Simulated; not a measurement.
## Electronic structure of CH₄S₂Si (SMILES [SiH2]=CSS) in real space

```xyz
8

Si   -1.0114    1.3419    0.5248
C     0.3603    0.5376   -0.1458
S     1.1834   -0.8116    0.7136
S     0.4536   -2.6643   -0.3622
H    -1.5942    2.5393   -0.1234
H    -1.6010    0.9192    1.8111
H     0.7958    0.8371   -1.0828
H     1.4135   -2.6991   -1.3354
```

The calculation used RKS BHLYP-D4/6-31G.

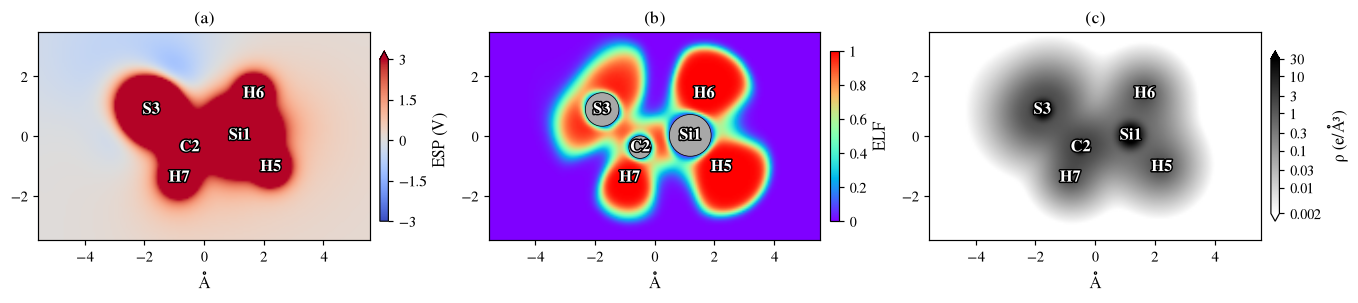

Figure 1. (a) molecular electrostatic potential; (b) electron localisation function; (c) electron density on the plane of atoms C2, Si1 and H5. Grey discs cover the atomic cores in the ELF map.

Question: What do the fields say about this system?

Answer: The plane passes through Si, C, S and H nuclei.
C–Si (1.73 Å): ρ is about 0.99 e/Å³ halfway; the ELF peaks at about 0.90 between the atoms, as expected for a covalent bond.
C–S (1.80 Å): ρ is about 1.1 e/Å³ halfway; the ELF peaks at about 0.85 between the atoms: a covalent bond.
C–H (1.08 Å): ρ is about 1.9 e/Å³ halfway; the ELF climbs to about 1 towards the hydrogen, as it does in any bond to H: an ordinary covalent bond to hydrogen.
Si–H (1.48 Å): the density is about 0.68 e/Å³ at the midpoint; the ELF climbs to about 1 towards the hydrogen.
The ELF also peaks beside S3, away from the bonds: lone-pair regions.
In this plane, outside the dense part of the molecule, the potential is most negative (−1.1 V) near S3.

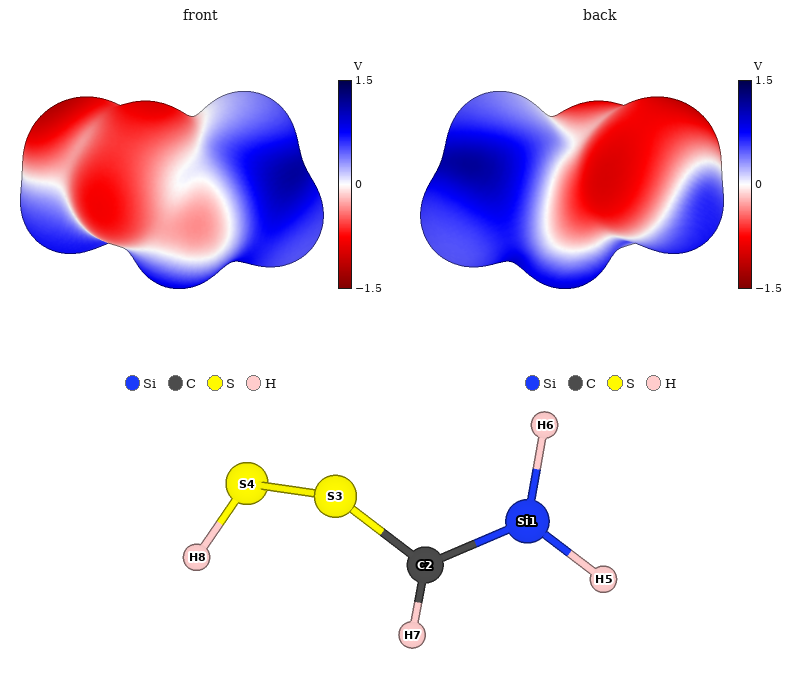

Figure 2. The molecular electrostatic potential painted on the density surface at 0.001 e/bohr³, seen from the front and from behind; the colour scale runs from red (negative) to blue (positive). The bare structure is drawn below in the same view.

Question: Where is the surface potential most negative and most positive?

Answer: The most negative region (about −1.1 V, or −25 kcal/mol for a unit charge) lies over S4, the most positive (about +1.1 V, or +25 kcal/mol for a unit charge) over Si1.

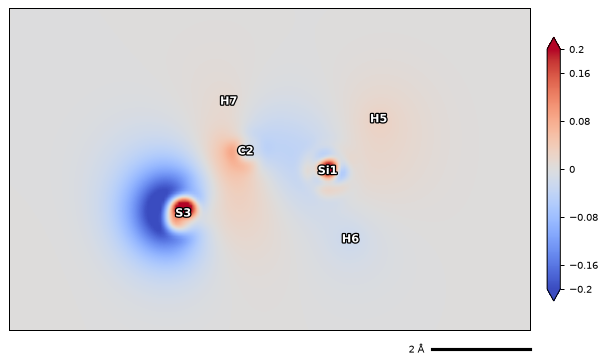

Figure 3. One frontier orbital on the plane of atoms C2, Si1 and H6 (values in Å⁻³ᐟ²; the overall sign is arbitrary).

Question: Which orbital is it: HOMO or LUMO?

Answer: The LUMO, at −1.54 eV. It lies mainly on Si1 (about 35 %), S4 (about 30 %), S3 (about 20 %) and C2 (about 10 %).

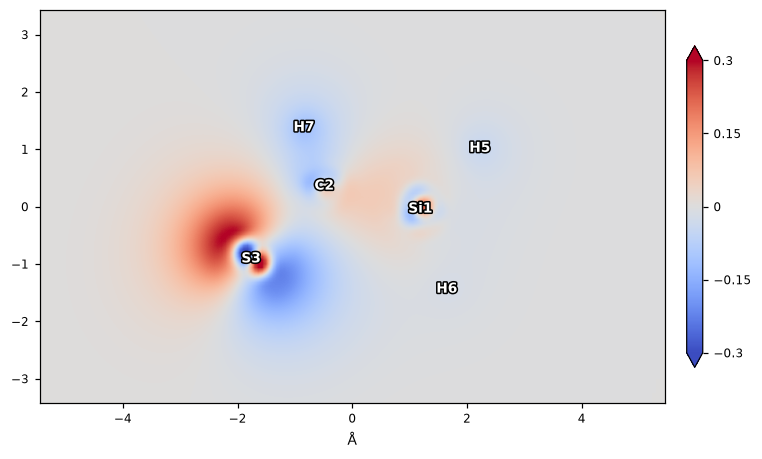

Figure 4. One frontier orbital on the plane of atoms Si1, C2 and H7 (values in Å⁻³ᐟ²; the overall sign is arbitrary).

Question: Which orbital is it: HOMO or LUMO?

Answer: The HOMO, at −7.57 eV. It lies mainly on Si1 (about 30 %), C2 (about 30 %), S3 (about 20 %) and S4 (about 15 %).

The BHLYP-D4/6-31G relaxation behind this (8 atoms in its input) needed 37 s of wall time on one thread of Arm Neoverse V1, with a peak memory of 0.13 GiB. Launch command: `dft run input.yaml --threads 1 --pin off --max-ram 2048MiB --backend cpu --events-out ev --progress --plain --runs-dir out`. The host was shared, so the time is rough. The program was a development build.
